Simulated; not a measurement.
# Glassy Na2MgSi3O8 (182 atoms): atom by atom

This is the geometry as built. Method: Kohn-Sham DFT, PBE, PAW (set soft_2), plane waves; cutoff 420 eV, Γ point, gaussian smearing of 0.025 eV; density 2.58 g/cm³.

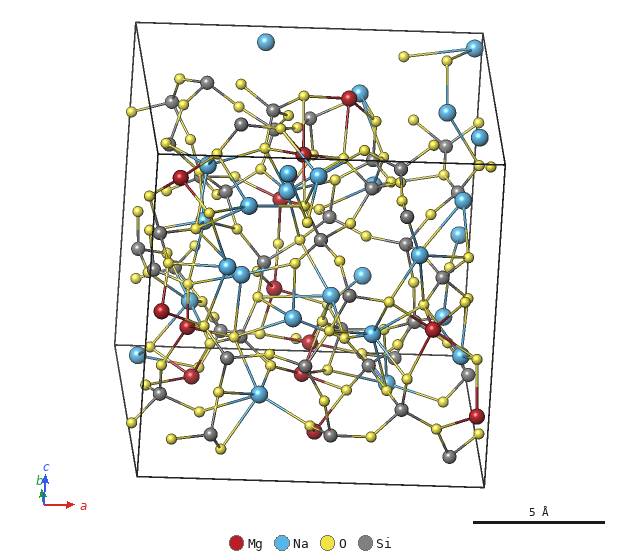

The structure (magnesium red, sodium blue, oxygen yellow, silicon grey). Bonds to atoms that aren't drawn are left out. Some periodic images of atoms are drawn too.

Cell vectors (Å):

```
13.325 0.000 0.000
0.000 13.325 0.000
0.000 0.000 13.325
```

Positions (Å):

```
1 Mg 7.28 11.27 1.19
2 Mg 5.85 11.74 6.87
3 Mg 6.02 5.09 11.42
4 Mg 7.04 4.08 0.43
5 Mg 12.91 0.56 2.69
6 Mg 2.50 7.48 1.17
7 Mg 6.65 6.69 1.74
8 Mg 5.73 10.60 3.64
9 Mg 1.15 2.53 11.35
10 Mg 0.64 1.25 6.34
11 Mg 1.90 3.84 4.68
12 Mg 11.10 1.50 5.84
13 Mg 7.85 7.52 12.81
14 Na 12.27 10.54 2.71
15 Na 4.77 3.29 2.21
16 Na 2.49 6.25 8.09
17 Na 3.09 1.68 8.08
18 Na 11.80 9.29 11.64
19 Na 9.22 12.26 3.61
20 Na 12.84 12.35 5.37
21 Na 10.16 9.25 0.42
22 Na 12.42 3.53 3.96
23 Na 2.35 8.68 3.79
24 Na 12.36 6.26 9.27
25 Na 5.94 4.08 5.07
26 Na 9.34 11.39 7.70
27 Na 7.54 6.31 5.16
28 Na 6.40 2.22 11.72
29 Na 3.89 4.50 6.63
30 Na 13.04 13.18 12.75
31 Na 10.50 2.57 8.45
32 Na 2.42 5.50 10.69
33 Na 8.89 2.71 5.08
34 Na 12.78 5.63 12.14
35 Na 5.66 6.89 9.17
36 Na 5.04 0.01 12.68
37 Na 8.54 10.89 11.67
38 Na 3.88 2.99 10.09
39 Na 0.69 10.87 0.60
40 O 0.66 6.24 1.26
41 O 5.92 12.25 4.82
42 O 10.22 1.29 3.85
43 O 0.00 3.91 0.63
44 O 11.82 11.05 13.06
45 O 9.77 4.60 10.60
46 O 3.07 1.74 2.88
47 O 5.93 0.50 10.49
48 O 9.62 7.07 9.61
49 O 2.63 4.52 0.92
50 O 10.82 6.05 7.19
51 O 12.23 7.55 2.87
52 O 7.23 10.34 7.07
53 O 9.65 3.40 2.50
54 O 3.29 10.51 7.47
55 O 0.09 3.58 10.13
56 O 12.95 1.90 12.46
57 O 7.60 8.50 9.04
58 O 13.14 9.11 9.57
59 O 9.03 8.60 11.47
60 O 4.66 6.54 11.05
61 O 1.02 4.11 2.96
62 O 2.02 4.35 8.53
63 O 4.77 6.59 4.88
64 O 12.34 10.04 4.95
65 O 6.92 13.15 0.57
66 O 10.19 5.98 3.36
67 O 12.16 0.32 7.48
68 O 11.27 12.73 1.61
69 O 12.00 11.19 8.30
70 O 9.53 9.93 9.46
71 O 1.70 9.53 11.53
72 O 6.34 7.88 6.78
73 O 8.90 8.15 6.91
74 O 3.06 10.91 0.16
75 O 12.71 5.46 5.56
76 O 10.33 13.10 12.35
77 O 3.70 13.00 1.40
78 O 5.68 8.84 11.50
79 O 1.52 10.51 4.99
80 O 6.27 11.27 10.03
81 O 0.87 2.19 7.95
82 O 3.33 2.13 0.38
83 O 1.28 0.65 1.33
84 O 1.54 12.65 6.69
85 O 3.06 6.72 2.86
86 O 5.32 10.89 1.64
87 O 7.03 0.50 3.15
88 O 7.44 2.45 8.16
89 O 3.72 7.99 13.07
90 O 0.94 8.70 1.84
91 O 7.10 1.06 5.83
92 O 8.96 1.13 1.48
93 O 10.87 3.56 6.01
94 O 4.80 9.34 9.05
95 O 8.01 4.57 4.12
96 O 12.51 4.09 7.80
97 O 4.90 1.37 4.66
98 O 7.11 13.14 8.17
99 O 8.29 5.46 1.63
100 O 0.91 7.08 10.91
101 O 3.92 7.96 7.11
102 O 2.29 12.19 9.03
103 O 9.31 0.99 7.12
104 O 10.79 7.68 5.26
105 O 8.00 5.07 8.66
106 O 0.54 12.15 3.25
107 O 0.46 6.65 7.48
108 O 7.39 7.71 3.51
109 O 12.85 1.37 4.72
110 O 11.36 8.52 7.74
111 O 9.30 11.32 0.78
112 O 8.33 12.96 10.49
113 O 12.23 7.83 0.30
114 O 1.71 11.99 11.59
115 O 3.75 4.31 4.13
116 O 7.78 10.38 3.14
117 O 7.66 6.13 10.90
118 O 6.05 6.79 13.15
119 O 10.85 3.48 12.64
120 O 4.91 9.14 4.92
121 O 10.87 13.22 9.71
122 O 9.85 8.60 2.90
123 O 4.14 12.87 7.28
124 O 5.90 4.29 7.26
125 O 1.99 5.74 5.68
126 O 6.70 2.37 1.36
127 O 0.02 12.90 9.80
128 O 6.07 3.82 9.83
129 O 2.80 13.08 4.29
130 O 2.20 1.06 10.52
131 O 4.99 4.01 12.90
132 O 2.38 2.10 5.44
133 O 3.03 10.99 2.85
134 O 8.21 3.52 12.32
135 O 2.60 3.79 11.87
136 O 3.93 10.67 11.05
137 O 7.80 8.61 1.16
138 O 0.23 9.62 7.03
139 O 5.33 5.54 2.50
140 O 2.39 8.56 9.20
141 O 11.54 2.16 1.47
142 O 9.64 1.91 10.93
143 O 0.62 7.93 5.22
144 Si 7.51 8.83 7.38
145 Si 12.16 2.77 0.10
146 Si 1.55 12.96 10.24
147 Si 0.71 6.51 5.92
148 Si 7.78 1.08 7.30
149 Si 2.77 12.09 7.55
150 Si 5.02 7.87 5.81
151 Si 13.11 7.61 1.54
152 Si 10.64 12.07 0.33
153 Si 1.15 8.45 10.31
154 Si 10.13 1.86 2.34
155 Si 1.08 4.68 1.55
156 Si 4.97 7.53 12.22
157 Si 8.24 8.84 2.77
158 Si 5.28 10.01 10.43
159 Si 2.80 1.02 1.42
160 Si 3.44 3.67 13.16
161 Si 6.80 3.89 8.41
162 Si 10.91 7.49 3.71
163 Si 6.21 0.44 4.58
164 Si 9.03 4.86 2.91
165 Si 0.32 9.51 5.54
166 Si 8.79 5.72 9.87
167 Si 11.63 4.78 6.66
168 Si 4.13 5.76 3.57
169 Si 7.39 0.96 1.56
170 Si 9.01 8.58 9.88
171 Si 12.44 9.66 8.22
172 Si 1.96 11.67 3.94
173 Si 3.27 1.33 4.46
174 Si 2.66 10.74 11.98
175 Si 10.40 7.57 6.86
176 Si 3.49 9.10 8.18
177 Si 6.87 12.81 9.80
178 Si 12.14 12.81 8.83
179 Si 9.73 0.33 10.92
180 Si 0.59 3.60 8.61
181 Si 9.64 3.38 11.64
182 Si 3.85 11.36 1.51
```

**Question.** What force acts on each atom, and what charge does it carry?

Columns: atom, q, fx, fy, fz (forces in eV/Å, q the Löwdin charge in e).

```
1 1.62 0.79 -0.24 0.75
2 1.64 -1.00 0.34 -0.31
3 1.59 -0.20 0.54 -0.85
4 1.59 0.97 -0.61 1.95
5 1.61 0.91 -0.61 -0.01
6 1.65 0.20 -0.24 0.06
7 1.61 0.19 0.62 2.20
8 1.63 0.42 -1.05 1.39
9 1.64 -0.59 -0.08 0.10
10 1.60 0.72 -1.25 0.44
11 1.63 0.45 1.97 -0.67
12 1.59 0.69 -0.33 -0.28
13 1.61 0.77 0.50 -1.88
14 0.78 -0.12 -0.16 0.40
15 0.79 0.06 -0.09 0.56
16 0.78 -0.39 1.42 -0.66
17 0.79 -0.43 -0.79 -0.57
18 0.80 0.18 -0.01 0.00
19 0.80 0.02 0.10 -0.49
20 0.74 0.07 -0.72 0.44
21 0.77 0.30 -0.66 0.42
22 0.77 -0.58 0.44 -0.10
23 0.79 0.46 -0.47 0.02
24 0.81 0.33 0.18 -0.68
25 0.79 0.39 -0.36 -0.78
26 0.81 0.20 -0.14 0.47
27 0.81 0.16 0.85 0.40
28 0.77 0.58 -0.03 -0.29
29 0.77 -1.03 0.29 -0.29
30 0.79 0.14 -0.48 -0.01
31 0.82 0.20 -0.10 0.38
32 0.77 -0.08 0.64 -0.10
33 0.79 -0.43 0.65 -0.36
34 0.81 0.16 0.23 0.49
35 0.80 0.79 0.47 -0.54
36 0.81 -0.17 -0.08 -0.22
37 0.79 0.36 -0.23 -0.44
38 0.77 0.08 0.04 0.27
39 0.79 -0.30 -0.45 0.44
40 -0.86 1.24 -0.59 -0.12
41 -1.04 -0.16 -2.45 0.93
42 -1.01 0.34 -0.81 0.45
43 -0.84 -2.22 -0.85 -1.80
44 -1.02 -0.52 0.00 0.17
45 -0.82 1.26 0.39 -1.72
46 -0.84 0.58 1.22 -0.17
47 -0.97 -1.60 1.09 1.04
48 -0.81 2.20 -0.52 -1.43
49 -0.81 -0.64 1.36 1.37
50 -0.80 -2.23 0.32 1.62
51 -0.79 0.22 -0.17 1.70
52 -1.01 0.17 1.46 -0.46
53 -0.82 0.48 0.78 0.14
54 -0.81 -0.64 -0.31 -1.07
55 -1.04 -0.44 0.69 1.24
56 -1.00 1.27 -1.51 -1.86
57 -0.83 -2.43 -0.57 -1.28
58 -0.82 -0.15 -0.10 1.51
59 -1.05 -0.81 -0.13 3.59
60 -1.05 -0.76 -2.49 -2.26
61 -1.01 -0.54 -0.84 2.87
62 -1.02 1.79 -0.28 0.60
63 -0.82 0.97 -0.96 1.70
64 -0.98 -2.91 1.51 -2.23
65 -1.03 -0.42 -1.78 -0.82
66 -0.82 0.71 0.19 0.26
67 -1.01 -0.53 1.01 -1.77
68 -0.99 1.65 1.69 2.32
69 -0.80 -1.02 1.20 0.75
70 -0.96 2.73 4.22 -1.45
71 -0.81 -1.40 -1.37 -0.14
72 -0.83 0.42 -1.74 -0.36
73 -0.80 0.25 -0.60 -0.85
74 -0.81 -0.18 -0.57 1.58
75 -0.85 -0.54 -0.83 -1.29
76 -0.80 -0.91 0.57 -1.12
77 -0.83 1.73 -0.55 -1.03
78 -0.82 1.71 1.51 -0.24
79 -0.80 2.00 -0.57 -0.47
80 -0.79 1.03 -0.52 0.34
81 -1.06 0.40 -1.28 -0.58
82 -0.83 1.27 -1.08 -0.65
83 -0.99 -1.89 -0.17 -0.56
84 -0.99 -0.59 0.56 -0.61
85 -1.04 -0.77 0.85 -0.20
86 -1.03 2.40 -0.82 0.43
87 -0.83 0.25 -0.02 0.70
88 -0.81 1.25 -2.08 -0.85
89 -1.02 -0.66 0.17 0.70
90 -1.04 1.08 0.75 -0.47
91 -0.83 -0.13 0.27 -0.79
92 -0.80 2.31 -0.44 -0.21
93 -1.02 -1.48 -1.78 -0.51
94 -0.82 2.14 -0.55 0.71
95 -1.02 -0.09 -0.90 0.64
96 -0.84 -0.15 0.27 1.52
97 -0.81 -0.23 1.27 0.17
98 -0.84 -0.14 -1.14 -0.47
99 -1.06 -2.04 0.27 -2.75
100 -0.95 -1.35 -3.17 0.85
101 -0.83 -0.63 -1.35 -0.37
102 -0.82 -0.22 0.07 3.77
103 -0.99 3.04 -0.15 -1.01
104 -0.77 -0.08 0.34 1.31
105 -0.82 -0.04 -1.16 -2.38
106 -1.03 0.50 -0.54 0.14
107 -1.01 -0.38 0.96 1.60
108 -1.00 -0.41 -0.08 -0.12
109 -1.33 -0.45 -0.28 0.08
110 -0.79 -0.10 0.78 0.72
111 -1.03 -2.21 -0.98 -0.61
112 -0.82 1.10 -0.82 0.49
113 -0.98 -2.38 0.73 -3.12
114 -0.83 -0.49 1.45 0.53
115 -1.05 0.15 -1.21 0.92
116 -1.06 -0.65 0.91 -0.43
117 -1.05 -1.59 0.56 2.34
118 -1.10 2.40 -1.00 0.80
119 -0.81 2.50 0.36 1.76
120 -1.00 0.09 2.51 -1.43
121 -0.82 -3.20 0.86 2.14
122 -0.83 1.78 0.09 0.52
123 -1.02 1.83 0.39 0.03
124 -1.00 -2.41 1.43 -3.29
125 -1.00 3.87 -3.27 -1.57
126 -1.04 -1.01 1.46 -0.72
127 -0.81 0.63 0.42 2.10
128 -1.05 -1.64 0.11 2.16
129 -0.79 -0.09 -1.66 0.63
130 -1.01 0.05 0.86 0.34
131 -1.04 2.18 0.16 -0.33
132 -1.02 -1.10 1.88 2.15
133 -0.82 -0.43 -1.43 0.81
134 -1.05 -1.69 0.23 0.65
135 -1.05 -1.01 -0.82 -2.70
136 -0.80 1.70 0.92 -0.28
137 -1.10 0.43 0.13 -1.04
138 -0.81 0.62 0.68 6.53
139 -1.07 0.65 -0.61 -0.14
140 -0.81 -0.61 -0.80 0.03
141 -0.83 0.24 -1.42 1.47
142 -0.81 0.13 0.38 -1.21
143 -0.82 0.72 1.71 -2.07
144 1.71 0.02 -0.25 2.48
145 1.70 -0.13 2.82 1.01
146 1.70 1.80 -0.71 -0.97
147 1.65 -3.97 -0.72 3.33
148 1.67 -1.61 1.07 1.59
149 1.65 -0.12 0.37 -2.73
150 1.69 -1.21 1.36 0.03
151 1.64 1.42 0.56 0.19
152 1.56 1.06 -0.78 -1.02
153 1.69 1.85 4.04 -0.62
154 1.66 -0.54 0.81 0.05
155 1.70 0.93 0.39 -1.22
156 1.63 -2.23 1.22 1.44
157 1.58 -1.10 -0.72 -0.05
158 1.75 -0.87 0.40 -0.06
159 1.69 -1.83 0.37 2.19
160 1.65 -0.03 -0.14 0.30
161 1.66 1.95 0.67 2.87
162 1.76 -4.13 -1.61 -1.95
163 1.70 0.56 0.39 -0.93
164 1.65 0.09 0.79 1.05
165 1.70 0.03 -0.89 -3.40
166 1.72 -0.37 -0.54 1.82
167 1.68 3.48 0.55 -2.37
168 1.61 0.22 1.23 -1.46
169 1.65 -1.66 0.93 1.18
170 1.64 -1.42 -1.97 1.03
171 1.77 0.86 -1.30 -2.01
172 1.67 -1.29 2.88 -0.70
173 1.71 0.63 -3.78 -3.20
174 1.74 -0.95 -1.13 -2.76
175 1.77 1.76 1.09 -1.58
176 1.75 -0.71 0.77 -0.63
177 1.68 -1.08 0.19 -0.05
178 1.73 -0.92 -1.07 -2.65
179 1.74 3.25 -2.01 -0.39
180 1.58 0.04 -0.04 -0.19
181 1.75 -2.00 0.44 0.47
182 1.71 -2.06 2.36 -0.22
```

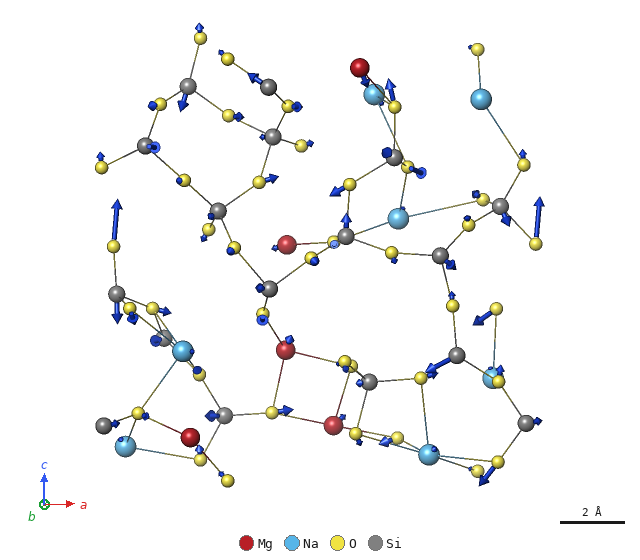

The forces as arrows, the longest 6.59 eV/Å. Drawn is a slice 4 Å thick, seen along the normal of the ac plane.

The quench rate of 20 K/ps is many orders above laboratory rates, so the cell is likely richer in defects and strain than a real sample. The force components of 1.3 eV/Å r.m.s. hold both thermal displacement and the mismatch between the potential that made the cell and DFT. The network of bonds at the start is that of the classical potential that made the cell, and needn't be the one that DFT or experiment would give. Only the Γ point is sampled, in a cell whose shortest periodic width is 13 Å. The Löwdin charges lack the electrons that the projection spills, 0.062 e an atom on average.

The r.m.s. force component is 1.31 eV/Å; the longest force, 6.59 eV/Å, acts on O138.

Cost of the run (SCF and DOS, PBE, Na2MgSi3O8, 182 atoms, k-mesh 1×1×1, cutoff 420 eV): 23 s of wall time on 8 threads of Intel Xeon 6975P-C (Granite Rapids), shared host.

[Logs are printed without paths, hosts, clocks, repeated set-up lines and the standing remarks that a program may print on its own settings, such as how far it seeks lower states.]

[Hosts, paths, dates, database ids (printed as entryN), source tags and the programs' standing remarks are cut or masked in the printed files.]
